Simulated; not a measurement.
## Electronic structure of GeH5NP (doublet) in real space

```yaml
atoms:
  - { symbol: Ge, position_ang: [0.0139, -2.0259, -0.2907] }
  - { symbol: N, position_ang: [-1.5546, -1.1876, -0.8287] }
  - { symbol: P, position_ang: [1.4184, -0.2600, 0.4744] }
  - { symbol: H, position_ang: [-2.1192, -1.6798, -1.5191] }
  - { symbol: H, position_ang: [-2.1590, -0.8171, -0.0978] }
  - { symbol: H, position_ang: [2.2772, -1.1187, 1.2299] }
  - { symbol: H, position_ang: [0.6007, 0.0488, 1.6071] }
  - { symbol: H, position_ang: [0.6050, -2.5259, -1.6559] }
```

Geometry: B3LYP-D3(BJ)/def2-SVP.

Level of theory: isolated molecule in a Gaussian basis; Kohn-Sham density functional theory, functional PBE0.

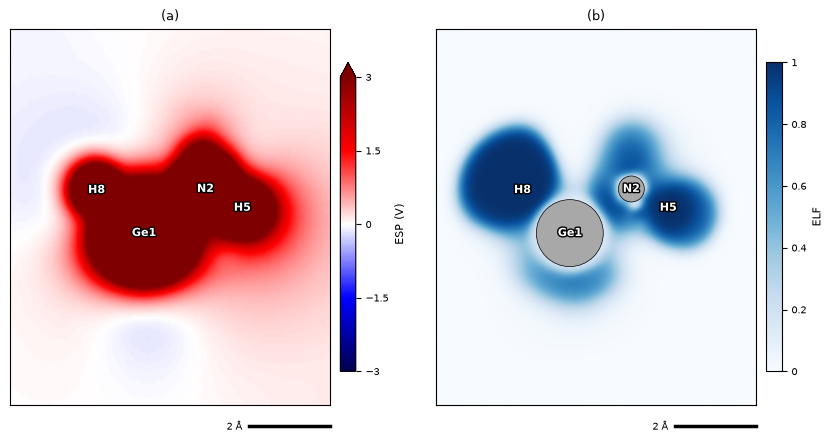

Figure 1. (a) molecular electrostatic potential; (b) ELF on the plane of atoms N2, Ge1 and H8. Grey discs cover the atomic cores in the ELF map.

> What do the fields say about this system?

- The section cuts through Ge, N and H sites.
- Ge–N (1.86 Å): the ELF peaks at about 0.90 in the valence shell of N, 0.7 Å from its nucleus, and is about 0.45 at the midpoint.
- N–H (1.02 Å): the ELF climbs to about 1 towards the hydrogen, as it does in any bond to H; an ordinary covalent bond to hydrogen.
- Ge–H (1.57 Å): the ELF climbs to about 1 towards the hydrogen.
- The potential has no marked negative region in this plane.

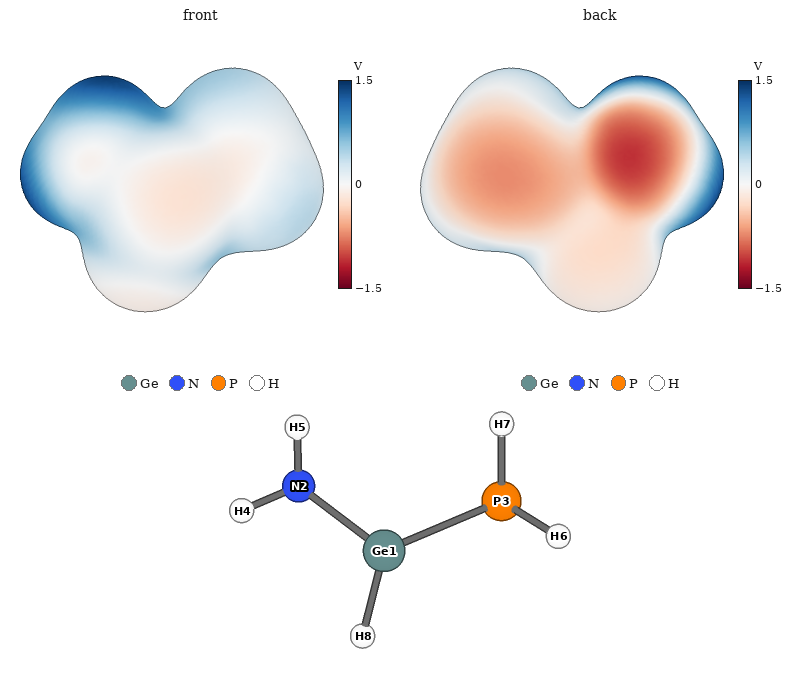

Figure 2. The molecular electrostatic potential painted on the density surface at 0.001 e/bohr³, seen from the front and from behind; the colour scale runs from red (negative) to blue (positive). The bare structure is drawn below in the same view.

> Which sites attract a positive test charge, and which a negative one?

A positive charge is drawn to the negative regions and a negative charge to the positive ones. The most negative region (about −1.1 V) lies over N2, the most positive (about +1.4 V) over H4 and H5. N2 is a likely acceptor of a hydrogen bond.

> What dipole moment does the calculation give?

Its dipole moment is 1.62 D.

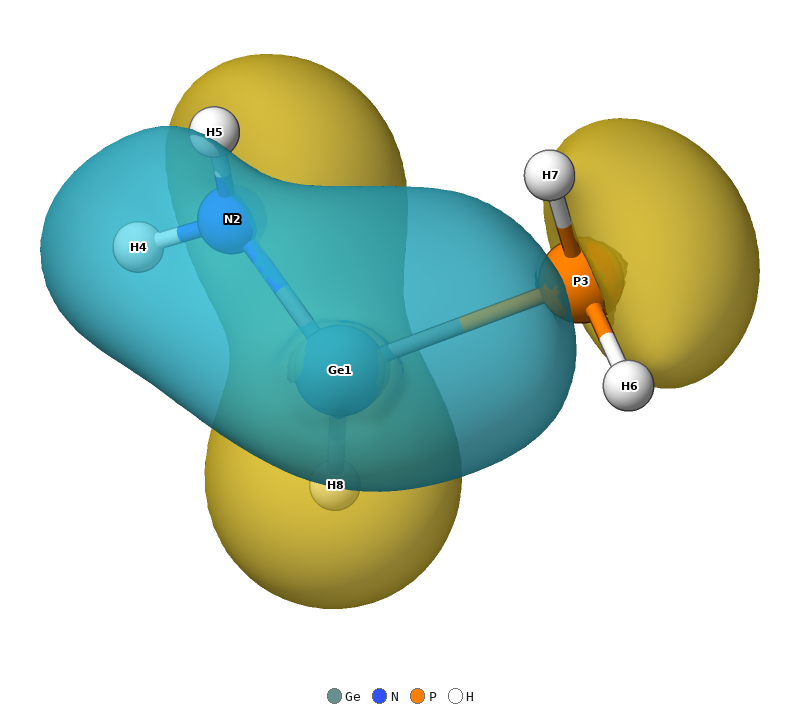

Figure 3. The HOMO−1 (β) at ±0.06 Å⁻³ᐟ² (yellow and cyan are the two phases), seen at a tilt.

> Describe this orbital and give its energy.

By Hirshfeld shares it lies mainly on N2 (about 35 %), Ge1 (about 30 %), P3 (about 15 %) and H8 (about 10 %). Its energy is −7.99 eV.

Time and hardware: the run behind this (8 atoms in its input) needed 4.8 s of wall time on 2 threads of Intel Xeon 6975P-C (Granite Rapids). The command was `dft run input.yaml --threads 2 --pin off --max-ram 4350MiB --events-out events.jsonl --progress --plain --runs-dir runs`. The host was shared, so the time is rough. The program was a development build.
